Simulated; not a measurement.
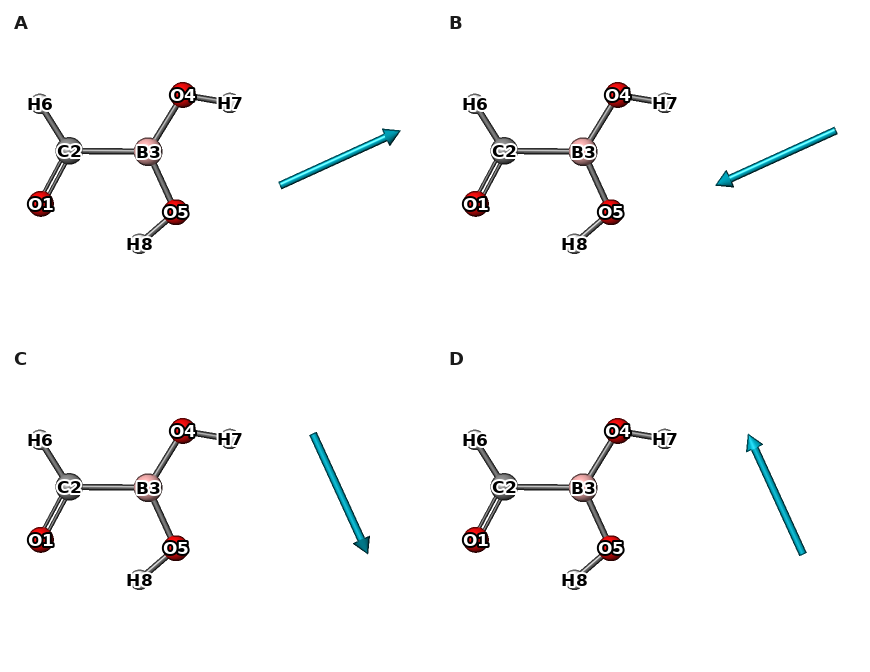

The same molecule four times, each with an arrow. The computed structure is the end point of a PBE-D4/def2-SVP optimisation. No frequency run is at hand to confirm it as a minimum. Method: RKS PBE-D4/def2-SVP.

### Which arrow points along the dipole moment, from the negative to the positive end?

A. The dipole moment is 1.53 D; it points from the side of O1 to the side of H7 (the outermost atoms at the two ends).

Cost: the run behind this (8 atoms in its input) needed 8.5 s of wall time on 2 threads of Intel Xeon 6975P-C. The host was shared, and the program was a development build.
